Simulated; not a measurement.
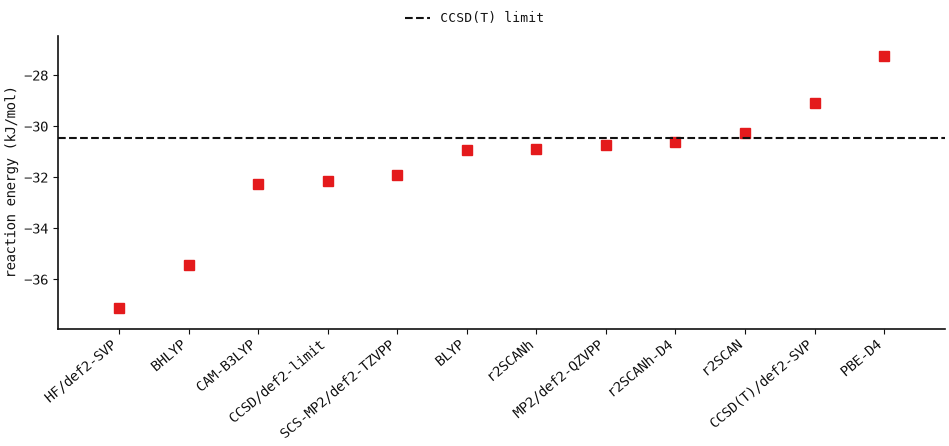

Electronic reaction energy of GeH₃SCl ([SH][GeH2][Cl]) + HBr (Br) → GeH₂BrCl ([Cl][GeH2][Br]) + H₂S (S) (SMILES in brackets) at several levels (functionals in def2-TZVPP unless a basis is named), isolated molecules at PBE0-D4 triple-zeta geometries, minima by their frequencies, no zero-point or thermal terms. The line is frozen-core CCSD(T) at the basis limit (MP2 extrapolated from triple and quadruple zeta, plus CCSD(T) less MP2 in a smaller set). No dispersion term is added to BHLYP, CAM-B3LYP, BLYP, r2SCANh and r2SCAN. The distance of HF/def2-SVP, SCS-MP2/def2-TZVPP, MP2/def2-QZVPP and CCSD(T)/def2-SVP to the limit includes basis error.

Q: What do zero-point energy and temperature add?

A: Zero-point change 1.7 kJ/mol; at 298.15 K and 1 bar the CCSD(T) limit plus thermal terms gives an enthalpy of reaction of −29.1 and a free energy of −31.0 kJ/mol (harmonic PBE0-D4 modes, ideal gas).

Q: Which level comes closest to the line (CCSD(T) limit), and which misses most?

A: Closest r2SCANh-D4 (−30.6 kJ/mol) and r2SCAN (−30.3 kJ/mol), against −30.5 kJ/mol; farthest HF/def2-SVP (−37.1 kJ/mol).

Caveats: no scalar relativity up to krypton; outer-core shells are correlated without core-valence functions, which makes the correlated values less sure.
